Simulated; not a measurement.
# Infrared lines of PbF₂

PbF₂, trigonal, space group P3̄m1 (No. 164), with a = 3.994 Å and c = 4.137 Å. Zone-centre modes computed with PBE+D4 by linear response, at the computed lattice constants. Each line is drawn with a width of 12 cm⁻¹, chosen for the plot; the lines are those of transverse modes, and the longitudinal ones of polar modes lie higher.

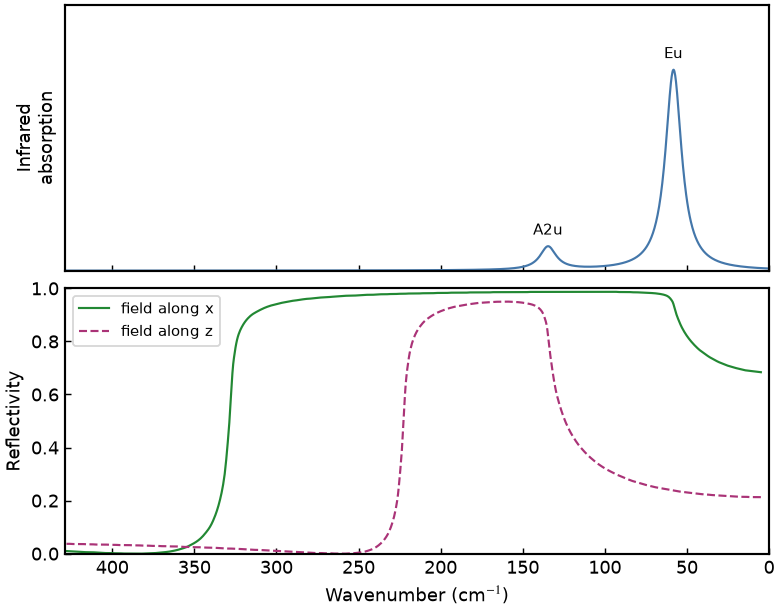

Of the 9 modes at the zone centre three are acoustic. The other 6 lie at four frequencies. In the infrared spectrum the Eu mode at 58.2 cm⁻¹ stands out. With the field along x more than 80 % of the light is reflected from about 45 to 325 cm⁻¹: the reststrahlen band. The reflectivity treats each mode as an oscillator whose damping is assumed to be 2 % of its frequency.

```
frequency (cm⁻¹)  modes  symmetry  infrared (strongest = 100)
            58.2      2        Eu                         100
           134.6      1       A2u                          12
           227.3      1       A1g                           0
           236.6      2        Eg                           0
```

The structure was drawn up for calculations; no measured crystal of this kind stands behind it.

The run (DFPT phonons, PBE+D4, PbF2, 3 atoms, k-mesh 9×9×6, cutoff 420 eV) took 2 min on 2 threads of Arm Neoverse V1, shared host.
